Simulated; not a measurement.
# AlInH6 (built on the sites of a database entry of AlH3): phonons and vibrational spectra, part 3 of 3

Aim: the vibrations of AlInH6 (built on the sites of a database entry of AlH3), their spectra, and whether the structure is stable.

DFT PBEsol, scalar-relativistic, plane waves, PAW.

So far. Step 4 (Tight relaxation): The largest force component left is 0.48 meV/Å and the pressure is 0.004 GPa, within the tolerances set. The cell now holds 9.55 Å³/atom. Step 5 (Linear response at the zone centre): Before it was imposed, the acoustic sum rule was missed by 4.9e-5 eV/Å² and the charge sum rule by 0.0015 e. Small misses are needed for a sound result but don't prove that mesh and cutoff are converged. The relaxed cell has a = 4.606, c = 12.478 Å (conventional setting).

The structure was built from a prototype and need not be the compound's stable phase.

### Step 6. Response at finite wavevector

Stability and thermal properties need the whole zone. Linear response on a 3×3×3 q mesh gives force constants as far as a supercell of that size would, and the tensors from the zone-centre run are typed in so that the long-range dipole term is interpolated apart.

input.yaml reads:

```yaml
crystal:
  lattice:
    - [2.3028980635, 1.3295771717, 4.1594439441]
    - [-2.3028980635, 1.3295771717, 4.1594439441]
    - [0.0, -2.6591592788, 4.1594423665]
  atoms:
    - { symbol: Al, position: [0.0, 0.0, 0.0] }
    - { symbol: In, position: [0.5, 0.5, 0.5] }
    - { symbol: H, position: [0.9165814507, 0.6106356623, 0.2351242683] }
    - { symbol: H, position: [0.2351242683, 0.9165814507, 0.6106356623] }
    - { symbol: H, position: [0.6106356623, 0.2351242683, 0.9165814507] }
    - { symbol: H, position: [0.0834185493, 0.3893643377, 0.7648757317] }
    - { symbol: H, position: [0.7648757317, 0.0834185493, 0.3893643377] }
    - { symbol: H, position: [0.3893643377, 0.7648757317, 0.0834185493] }
kpoints:
  mp_grid: { grid: [9, 9, 9] }
hamiltonian:
  xc: pbesol
scf:
  occupations: { method: fixed }
output:
  eigenvalues: true
phonons:
  method: dfpt
  qmesh: [3, 3, 3]
  temperatures: { t_max: 1000, t_step: 50 }
  qpath:
    path:
      - [[0.0, 0.0, 0.0], [-0.5, -0.5, -0.5], [-0.5, -0.23478539, -0.76521461]]
      - [[-0.23478539, 0.23478539, -0.5], [0.0, 0.0, -0.5], [0.0, 0.0, 0.0], [0.0, 0.36739269, -0.36739269]]
      - [[-0.36739269, 0.0, -0.63260731], [-0.5, 0.0, -0.5], [0.0, 0.0, 0.0]]
    npoints: 10
  non_analytic_term:
    high_frequency_dielectric_tensor: [[5.8036, 0.0, 0.0], [0.0, 5.8036, 0.0], [0.0, 0.0, 6.2741]]
    born_effective_charges:
      - { species: Al, tensor: [[2.7103, 0.9782, 0.0], [-0.9782, 2.7103, 0.0], [0.0, 0.0, 3.1605]] }
      - { species: In, tensor: [[3.0851, -0.5825, 0.0], [0.5825, 3.0851, 0.0], [0.0, 0.0, 3.3148]] }
      - { species: H, tensor: [[-0.6754, -0.0634, -0.0143], [0.0685, -1.2565, -0.4893], [0.0509, -0.4914, -1.0792]] }
      - { species: H, tensor: [[-1.1089, -0.3189, 0.4309], [-0.187, -0.8229, 0.2323], [0.4001, 0.2898, -1.0792]] }
      - { species: H, tensor: [[-1.1134, 0.1844, -0.4166], [0.3163, -0.8184, 0.257], [-0.451, 0.2016, -1.0792]] }
      - { species: H, tensor: [[-0.6754, -0.0634, -0.0143], [0.0685, -1.2565, -0.4893], [0.0509, -0.4914, -1.0792]] }
      - { species: H, tensor: [[-1.1089, -0.3189, 0.4309], [-0.187, -0.8229, 0.2323], [0.4001, 0.2898, -1.0792]] }
      - { species: H, tensor: [[-1.1134, 0.1844, -0.4166], [0.3163, -0.8184, 0.257], [-0.451, 0.2016, -1.0792]] }
    source: "zone-centre run at this cell"
```

Started as:

```
$ dft run input.yaml --threads 8 --pin off --max-ram 14336MiB --backend cpu --events-out ev --progress --plain --runs-dir out
```

Numbers of over 12 decimals in the logs are rounded to 6 here.

The log of the run:

```text
Warning: phonons: the dynamical matrix that this run interpolates holds no multipole term above the dipole-dipole one, and a site of this crystal is no centre of inversion, so its interpolated transverse optical and acoustic branches and sound speeds can stay off near Gamma, and the density of states and the thermodynamics with them. What a run solves at a wave vector of phonons.qpoints, Gamma apart, where the deck admits one, is free of this, and under fd what a larger phonons.supercell samples
[...]
Crystal: 8 atoms, lattice volume = 76.414 Å³
Basis set: ecut = 420 eV, 1513 PW (Γ), exchange–correlation on 72×72×72 points (8 copies of the dense FFT grid, shifted against one another)
Bands: 19, of which v1, the nominal top of the filled ones, is band 11 counted from 1 (10 counted from 0)
Symmetry: 6 space group operations
k-points: 125 of 729
[...]
SCF iter   1: F=—  HF=-6142.452129 eV  |F-HF|=—  |Δ(HF+E_count)|=         —  Δρ=8.09e-3  dr2=4.10e-2  ethr=1.77e-3  ⟨swp⟩=4.9  Hψ=10716  notcnv=0  defer=735
[...]
SCF iter   8: F=-6142.438160 eV  HF=-6142.438160 eV  |F-HF|=9.09e-13  |Δ(HF+E_count)|=  1.61e-10  Δρ=6.57e-8  dr2=4.02e-12  ethr=1.00e-12  ⟨swp⟩=9.7  Hψ=17126  notcnv=0
SCF 1 converged in 8 iterations: F = -6142.438160 eV  dr2 = 4.02e-12
[...]
DFPT response loops at q = (0, 0, 0) (fractional): preconditioner auto → Resta (q_TF=auto, 2.217 Å⁻¹)  ε∞=11.0 (no band partly filled); β = 1.00, the filter's whole step (`scf.mixing.beta` (0.50) is not read by the response loops at its default; to damp them type it under 1.00, their step now; it binds the ground state too); Broyden in place of MSR1
[...]
SCF converged after 8 iterations
Free energy (F): -6142.438160 eV
[...]
Internal energy: -6142.438160 eV  (E = F + TS)
E sigma→0 (E₀):  -6142.438160 eV
Fermi energy:    3.193082 eV
[...]
--- Band table (eV; the first three rows and the last of 125) ---
  k-point 0: bands = [... 7 lower, 0.9880, 0.9880, 3.1931, 3.1931, 3.6847, 7.8957, 7.8957, 8.6482, ... 4 higher]
  k-point 1: bands = [... 7 lower, 0.5539, 0.9696, 2.9494, 3.0933, 4.0720, 7.6854, 7.9360, 8.8590, ... 4 higher]
  k-point 2: bands = [... 7 lower, 0.5172, 0.9462, 2.4283, 2.7748, 4.7494, 7.1641, 8.0174, 8.7516, ... 4 higher]
  k-point 124: bands = [... 7 lower, 0.7815, 1.1435, 2.1024, 2.2970, 6.7630, 7.2935, 9.3361, 9.8420, ... 4 higher]
--- Phonons (Γ-DFPT): 7 representative perturbations + reference (Σ response iterations 23) ---
  ASR residual: 6.157e-5 → 0.000e0 eV/Å²; symmetrization residual: 7.669e-5 eV/Å²
[...]
--- Phonons (arbitrary-q DFPT): 6 irreducible q on the 3×3×3 mesh ---
  q = [0.0000, 0.0000, 0.0000] (star 1, of the zone-centre solve; hermiticity 6.66e-6, symmetrization 3.33e-6): -0.00 -0.00 -0.00 177.17 177.17 228.77 452.16 455.14 455.14 521.69 521.69 743.44 784.85 791.72 791.72 899.68 942.37 942.37 1190.54 1190.54 1485.02 1528.50 1528.50 1771.14
  q = [0.0000, 0.0000, 0.3333] (star 6, 15 solved perturbations on 729 of 729 k-point pairs: no pair is spared here; hermiticity 2.50e-7, symmetrization 2.15e-12): 83.03 86.21 93.63 192.18 213.25 230.67 455.32 478.15 515.82 544.17 607.70 694.95 787.89 818.51 883.15 916.09 933.49 939.35 1313.21 1344.43 1455.79 1490.50 1698.46 1748.31
[...]
q = [0.3333, 0.3333, 0.3333] (star 2, 7 solved perturbations in 4143 linear systems a pass and spin channel, the states on 729 of 729 k-point pairs; hermiticity 1.15e-4, symmetrization 5.75e-5): 78.59 78.59 109.09 193.53 193.53 247.76 447.93 447.93 520.05 520.05 732.36 748.76 797.89 847.74 847.74 876.62 923.52 923.52 1294.53 1294.53 1472.07 1472.07 1698.18 1747.02
[...]
sum rule: each row above includes the acoustic sum rule's correction from the zone centre's row sums; it moved no ω² by more than (2.18 cm⁻¹)²
  mesh force constants: q→R imaginary residual 0.00e0; ASR residual 6.157e-5 → 0.000e0 eV/Å²; symmetrization residual 6.217e-15 eV/Å²
  interpolated dispersion: 74 rows × 24 modes
  density of states and harmonic sums: on the 18×18×18 q-mesh, interpolated from the force constants of a 3×3×3 supercell (with the dipole–dipole term of supplied tensors)
  largest difference from the sums on the solved wave vectors: F 2.68e-2 eV, S 3.67e-5 and C_V 9.20e-6 eV/K
  zero-point energy: 1.154994 eV/cell   skipped modes (ω ≤ 0): 3   left out of the sums: 2.14e-5 of the cell's modes: C_V's classical limit lies that fraction below 3 k_B per atom; for a crystal, a wire or a layer, F and S can be off by more, and a phonons.interpolated_qmesh denser along its periods is the remedy for the sampling
```

It took 12 min on 8 threads of Arm Neoverse V2, shared host; peak memory 2.5 GiB.

This step gave:

- sum-rule residual before enforcement: 6.16e-5 eV/Å²
- lowest frequency on the path: 0 cm⁻¹
- highest frequency on the path or at a solved wavevector: 1771 cm⁻¹
- mean frequency: 776.3 cm⁻¹
- Debye temperature (second moment): 1722 K
- logarithmic mean frequency: 557.9 cm⁻¹
- lowest mode on the q mesh (acoustic modes at Γ apart): 58.86 cm⁻¹
- zero-point energy per atom: 144.4 meV
- heat capacity at 300 K: 11.40 J/(mol atoms K)
- vibrational entropy at 300 K: 11.53 J/(mol atoms K)
- edges of the widest gap between branches, on path and mesh: 944.4, 1150 cm⁻¹

Frequencies (cm⁻¹) solved at each irreducible wavevector; negative means imaginary. Frequencies by wavevector, by row:

| q in reciprocal lattice units | star | mode 1 | mode 2 | mode 3 | mode 4 | mode 22 | mode 23 | mode 24 |
| --- | --- | --- | --- | --- | --- | --- | --- | --- |
| 0 0 0 | 1 | 0 | 0 | 0 | 177.2 | 1528 | 1528 | 1771 |
| 0 0 0.3333 | 6 | 83 | 86.2 | 93.6 | 192.2 | 1490 | 1698 | 1748 |
| 0 0.3333 0.3333 | 6 | 58.9 | 60.9 | 94.5 | 214.8 | 1540 | 1646 | 1737 |
| 0 0.3333 -0.3333 | 6 | 69.3 | 91 | 93.2 | 213.2 | 1530 | 1702 | 1706 |
| 0.3333 0.3333 0.3333 | 2 | 78.6 | 78.6 | 109.1 | 193.5 | 1472 | 1698 | 1747 |
| 0.3333 0.3333 -0.3333 | 6 | 69.6 | 86.2 | 97.4 | 215.2 | 1529 | 1701 | 1704 |

Interpolated from a 3×3×3 q mesh, with the LO-TO term (at Γ the limit along the path; where Γ stands inside the path, tables give the limit on arrival). Phonon branches along the path, in cm⁻¹:

| point | branch 1 | branch 2 | branch 3 | branch 4 | branch 21 | branch 22 | branch 23 | branch 24 |
| --- | --- | --- | --- | --- | --- | --- | --- | --- |
| Γ | 0 | 0 | 0 | 177 | 1528 | 1528 | 1672 | 1771 |
| T | 92 | 92 | 124 | 202 | 1420 | 1420 | 1717 | 1722 |
| H2 | 68 | 69 | 99 | 213 | 1528 | 1531 | 1697 | 1698 |
| jump to H0 | 68 | 69 | 99 | 213 | 1528 | 1531 | 1697 | 1698 |
| L | 94 | 99 | 106 | 194 | 1418 | 1460 | 1722 | 1724 |
| Γ | 0 | 0 | 0 | 177 | 1490 | 1528 | 1675 | 1771 |
| S0 | 69 | 84 | 85 | 216 | 1484 | 1530 | 1693 | 1707 |
| jump to S2 | 69 | 84 | 85 | 216 | 1484 | 1530 | 1693 | 1707 |
| F | 58 | 64 | 68 | 221 | 1524 | 1549 | 1649 | 1718 |
| Γ | 0 | 0 | 0 | 177 | 1499 | 1528 | 1674 | 1771 |

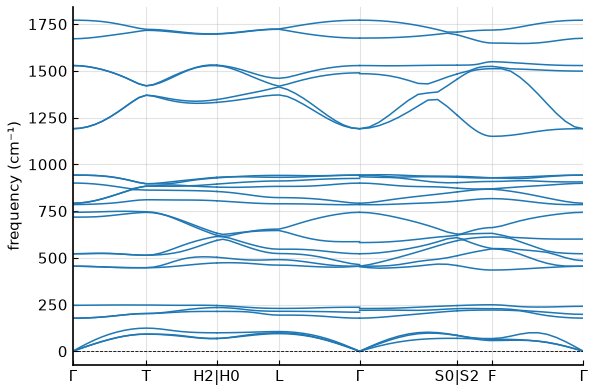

Phonon branches along the path.

The phonon density of states has structure finer than the step of the table below, so its rows give means over 100 cm⁻¹, whole bins alone (the curve runs from 10 to 1770 cm⁻¹). Peaks (cm⁻¹: height): 90.0: 0.0626, 210.0: 0.0549, 450.0: 0.0388, 550.0: 0.0293, 930.0: 0.0873, 1530.0: 0.0271, 1710.0: 0.0265.

Tetrahedra on a 18×18×18 mesh, mean over bins of 20 cm-1. Interpolated from a 3×3×3 q mesh. The phonon density of states by wavenumber; means over each step:

| wavenumber (cm⁻¹) | phonon density of states (1/cm⁻¹/cell) |
| --- | --- |
| 100 | 0.0285 |
| 200 | 0.0276 |
| 300 | 0.00236 |
| 400 | 0.00413 |
| 500 | 0.0243 |
| 600 | 0.0212 |
| 700 | 0.0102 |
| 800 | 0.0171 |
| 900 | 0.0426 |
| 1000 | 4.6e-4 |
| 1100 | 3.4e-5 |
| 1200 | 0.00429 |
| 1300 | 0.00691 |
| 1400 | 0.00909 |
| 1500 | 0.0196 |
| 1600 | 4.3e-4 |
| 1700 | 0.0179 |

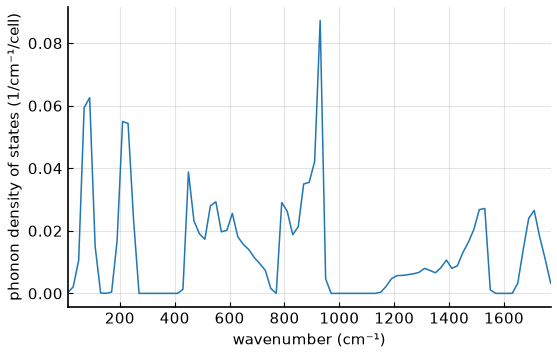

Phonon density of states against wavenumber.

The partial phonon density of states has structure finer than the step of the table below, so its rows give means over 200 cm⁻¹, whole bins alone (the curve runs from -10 to 1834 cm⁻¹). Peaks (cm⁻¹: height): Al 222.0: 0.0455; H 454.0: 0.0304, 546.8: 0.0271, 801.9: 0.0283, 929.5: 0.0590, 1521.1: 0.0265, 1706.7: 0.0246; In 82.8: 0.0517.

Phonopy on the run's constants, 15x15x15 mesh, Gaussian sigma 13.2 cm-1. Interpolated from a 3×3×3 q mesh. The partial phonon density of states by wavenumber; means over each step; values in 1/cm⁻¹/cell:

| wavenumber (cm⁻¹) | Al | H | In |
| --- | --- | --- | --- |
| 200 | 0.0126 | 0.00150 | 0.00382 |
| 400 | 6.4e-5 | 0.00811 | 2.6e-5 |
| 600 | 5.0e-4 | 0.0193 | 4.5e-5 |
| 800 | 4.7e-4 | 0.0184 | 7.7e-5 |
| 1000 | 2.6e-4 | 0.0127 | 5.1e-5 |
| 1200 | 3.4e-6 | 0.00378 | 0 |
| 1400 | 5.8e-5 | 0.0108 | 5.8e-6 |
| 1600 | 8.6e-5 | 0.00943 | 1.1e-5 |

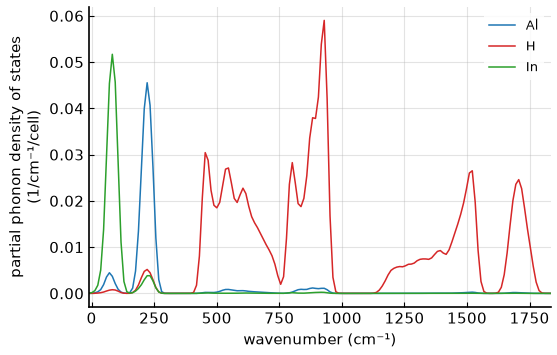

Partial phonon density of states, plotted against wavenumber.

Harmonic thermodynamic functions per atom, from the density of states. Interpolated from a 3×3×3 q mesh. Thermodynamic functions, by row:

| T (K) | F_vib (meV/atom) | S (J/mol-atom/K) | C_V (J/mol-atom/K) |
| --- | --- | --- | --- |
| 0 | 144.4 | 0 | 0 |
| 50 | 144.2 | 1.243 | 2.256 |
| 100 | 142.9 | 3.506 | 4.386 |
| 200 | 137.1 | 7.633 | 7.952 |
| 300 | 127.2 | 11.53 | 11.4 |
| 400 | 113.3 | 15.21 | 14.26 |
| 500 | 95.75 | 18.65 | 16.5 |
| 600 | 74.76 | 21.81 | 18.2 |
| 700 | 50.62 | 24.72 | 19.5 |
| 800 | 23.6 | 27.39 | 20.48 |
| 900 | -6.08 | 29.85 | 21.24 |
| 1000 | -38.21 | 32.12 | 21.83 |

Harmonic mean-square displacement, third of the trace. Interpolated from a 3×3×3 q mesh. Mean square displacements, by row:

| T (K) | Al1 U_eq (Å²) | In2 U_eq (Å²) | H3 U_eq (Å²) | H4 U_eq (Å²) | H5 U_eq (Å²) | H6 U_eq (Å²) | H7 U_eq (Å²) | H8 U_eq (Å²) |
| --- | --- | --- | --- | --- | --- | --- | --- | --- |
| 0 | 0.0031 | 0.00179 | 0.0216 | 0.0216 | 0.0216 | 0.0216 | 0.0216 | 0.0216 |
| 100 | 0.00428 | 0.00375 | 0.02254 | 0.02254 | 0.02254 | 0.02254 | 0.02254 | 0.02254 |
| 300 | 0.00958 | 0.01036 | 0.02813 | 0.02813 | 0.02813 | 0.02813 | 0.02813 | 0.02813 |
| 600 | 0.01843 | 0.02055 | 0.04188 | 0.04188 | 0.04188 | 0.04188 | 0.04188 | 0.04188 |

Symmetry leaves 6 wavevectors to solve. The lowest mode among them, the acoustic zeros apart, lies at q = (0, 0.333, 0.333) and is real, 58.9 cm⁻¹.

### Step 7. Isotope substitution, element H, natural mass 1.008 amu

An isotope changes the mass and not the force constants, so no new electronic calculation is needed; the shifts show which modes move this element.

The same force constants with the mass of H changed from 1.008 to 2.014 u (phonopy, no LO-TO term). Both lists are sorted by frequency; levels can cross, so a row need not hold one and the same mode. Modes under 3 cm⁻¹ are left out. Isotope shifts, by row, the first 40 of 60 rows:

| q | rank | natural mass (cm⁻¹) | changed mass (cm⁻¹) |
| --- | --- | --- | --- |
| 0 0 0 | 4 | 177.2 | 167.3 |
| 0 0 0 | 5 | 177.2 | 167.3 |
| 0 0 0 | 6 | 228.8 | 207.9 |
| 0 0 0 | 7 | 452.2 | 322 |
| 0 0 0 | 8 | 455.1 | 322 |
| 0 0 0 | 9 | 455.1 | 349.7 |
| 0 0 0 | 10 | 521.7 | 377.9 |
| 0 0 0 | 11 | 521.7 | 377.9 |
| 0 0 0 | 12 | 743.4 | 525.9 |
| 0 0 0 | 13 | 784.9 | 555.2 |
| 0 0 0 | 14 | 791.7 | 587.2 |
| 0 0 0 | 15 | 791.7 | 587.2 |
| 0 0 0 | 16 | 899.7 | 649.4 |
| 0 0 0 | 17 | 942.4 | 666.7 |
| 0 0 0 | 18 | 942.4 | 666.7 |
| 0 0 0 | 19 | 1191 | 842.2 |
| 0 0 0 | 20 | 1191 | 842.2 |
| 0 0 0 | 21 | 1485 | 1057 |
| 0 0 0 | 22 | 1528 | 1088 |
| 0 0 0 | 23 | 1528 | 1088 |
| 0 0 0 | 24 | 1771 | 1253 |
| 0 0 0.3333 | 1 | 83.03 | 82.18 |
| 0 0 0.3333 | 2 | 86.21 | 85.48 |
| 0 0 0.3333 | 3 | 93.63 | 92.37 |
| 0 0 0.3333 | 4 | 192.2 | 180.8 |
| 0 0 0.3333 | 5 | 213.2 | 201.6 |
| 0 0 0.3333 | 6 | 230.7 | 221.8 |
| 0 0 0.3333 | 7 | 455.3 | 323.9 |
| 0 0 0.3333 | 8 | 478.1 | 338.7 |
| 0 0 0.3333 | 9 | 515.8 | 374.2 |
| 0 0 0.3333 | 10 | 544.2 | 395.8 |
| 0 0 0.3333 | 11 | 607.7 | 433.8 |
| 0 0 0.3333 | 12 | 695 | 495.9 |
| 0 0 0.3333 | 13 | 787.9 | 559.9 |
| 0 0 0.3333 | 14 | 818.5 | 600.1 |
| 0 0 0.3333 | 15 | 883.1 | 635.9 |
| 0 0 0.3333 | 16 | 916.1 | 651.3 |
| 0 0 0.3333 | 17 | 933.5 | 662.8 |
| 0 0 0.3333 | 18 | 939.4 | 680.4 |
| 0 0 0.3333 | 19 | 1313 | 930.6 |

A mode of this element alone would shift by -29.26 %. The highest zone-centre frequency without the field goes from 1771.1 to 1253.0 cm⁻¹ (-29.3 %). The product of the frequency ratios over all optical modes at Γ is 0.002; the product rule, (m/m′)^(3k/2) (M′/M)^(3/2) with k = 6 such atoms and M the mass of the cell, gives 0.002.

### Step 8. Another isotope, element In, natural mass 114.818 amu

The same for In, from 114.82 to 112.90 u.

The same force constants with the mass of In changed from 114.818 to 112.904 u (phonopy, no LO-TO term). Both lists are sorted by frequency; levels can cross, so a row need not hold one and the same mode. Modes under 3 cm⁻¹ are left out. Isotope shifts, by row, the first 40 of 60 rows:

| q | rank | natural mass (cm⁻¹) | changed mass (cm⁻¹) |
| --- | --- | --- | --- |
| 0 0 0 | 4 | 177.2 | 177.5 |
| 0 0 0 | 5 | 177.2 | 177.5 |
| 0 0 0 | 6 | 228.8 | 229.2 |
| 0 0 0 | 7 | 452.2 | 452.2 |
| 0 0 0 | 8 | 455.1 | 455.1 |
| 0 0 0 | 9 | 455.1 | 455.1 |
| 0 0 0 | 10 | 521.7 | 521.7 |
| 0 0 0 | 11 | 521.7 | 521.7 |
| 0 0 0 | 12 | 743.4 | 743.4 |
| 0 0 0 | 13 | 784.9 | 784.9 |
| 0 0 0 | 14 | 791.7 | 791.8 |
| 0 0 0 | 15 | 791.7 | 791.8 |
| 0 0 0 | 16 | 899.7 | 899.7 |
| 0 0 0 | 17 | 942.4 | 942.4 |
| 0 0 0 | 18 | 942.4 | 942.4 |
| 0 0 0 | 19 | 1191 | 1191 |
| 0 0 0 | 20 | 1191 | 1191 |
| 0 0 0 | 21 | 1485 | 1485 |
| 0 0 0 | 22 | 1528 | 1529 |
| 0 0 0 | 23 | 1528 | 1529 |
| 0 0 0 | 24 | 1771 | 1771 |
| 0 0 0.3333 | 1 | 83.03 | 83.68 |
| 0 0 0.3333 | 2 | 86.21 | 86.88 |
| 0 0 0.3333 | 3 | 93.63 | 94.36 |
| 0 0 0.3333 | 4 | 192.2 | 192.3 |
| 0 0 0.3333 | 5 | 213.2 | 213.3 |
| 0 0 0.3333 | 6 | 230.7 | 230.8 |
| 0 0 0.3333 | 7 | 455.3 | 455.4 |
| 0 0 0.3333 | 8 | 478.1 | 478.1 |
| 0 0 0.3333 | 9 | 515.8 | 515.8 |
| 0 0 0.3333 | 10 | 544.2 | 544.2 |
| 0 0 0.3333 | 11 | 607.7 | 607.7 |
| 0 0 0.3333 | 12 | 695 | 695 |
| 0 0 0.3333 | 13 | 787.9 | 788 |
| 0 0 0.3333 | 14 | 818.5 | 818.5 |
| 0 0 0.3333 | 15 | 883.1 | 883.2 |
| 0 0 0.3333 | 16 | 916.1 | 916.1 |
| 0 0 0.3333 | 17 | 933.5 | 933.5 |
| 0 0 0.3333 | 18 | 939.4 | 939.4 |
| 0 0 0.3333 | 19 | 1313 | 1313 |

A mode of this element alone would shift by +0.84 %. The highest zone-centre frequency without the field goes from 1771.1 to 1771.1 cm⁻¹ (+0.0 %). The product of the frequency ratios over all optical modes at Γ is 1.006; the product rule, (m/m′)^(3k/2) (M′/M)^(3/2) with k = 1 such atoms and M the mass of the cell, gives 1.006.

### Step 9. Summary of results

| Property | Result |
| --- | --- |
| space group after relaxation (within 0.01 Å) | R-3 |
| volume per atom | 9.55 Å³ |
| gap on the k-mesh | 0.492 eV |
| highest optical mode at the zone centre (no LO-TO term) | 1771 cm⁻¹ |
| top of the zone-centre spectrum with the field | 1771 cm⁻¹ |
| lowest optical zone-centre mode | 177 cm⁻¹ |
| mean high-frequency dielectric constant | 5.96 |
| mean static dielectric constant | 20.0 |
| largest Born charge (third of the trace) | 3.16 e |
| lowest mode on the q mesh (acoustic modes at Γ apart) | 58.9 cm⁻¹ |
| highest frequency on the path or at a solved wavevector | 1771 cm⁻¹ |
| zero-point energy per atom | 144 meV |
| heat capacity at 300 K | 11.4 J/(mol atoms K) |
| vibrational entropy at 300 K | 11.5 J/(mol atoms K) |
| Debye temperature (second moment) | 1722 K |
| imaginary modes on the 3×3×3 q mesh | none |

**Reading.** The structure is a minimum as far as tested: no mode is imaginary at the 6 irreducible wavevectors of the 3×3×3 mesh, and the softest away from the acoustic zeros lies at 59 cm⁻¹. Without the field, the optical modes at Γ span 177 to 1771 cm⁻¹. The highest mode in this list at Γ, 1771.1 cm⁻¹, is mostly motion of H (100 % of the kinetic energy). The macroscopic field leaves the top of the zone-centre spectrum where it is. Lattice motion raises the mean dielectric constant from 5.960 to 20.04. The strongest infrared line is at 1528 cm⁻¹. Averaged over orientations, the strongest Raman line at 532 nm and 300 K is at 785 cm⁻¹. The tensors are the static, non-resonant ones, while 532 nm light (2.33 eV) lies above the computed gap. On the path and the mesh, the widest gap between branches runs from 944 to 1150 cm⁻¹. The program warns that the interpolation holds no quadrupole term, so branches close to Γ can be off in this crystal. The starting cell was built on a prototype and not taken from a measurement, so the phase need not exist. These are harmonic frequencies at zero temperature: anharmonic shifts, linewidths and thermal expansion are left out.

[Logs are printed without paths, hosts, clocks, repeated set-up lines and the standing remarks that a program may print on its own settings, such as how far it seeks lower states.]

[Hosts, paths, dates, database ids (printed as entryN), source tags and the programs' standing remarks are cut or masked in the printed files.]
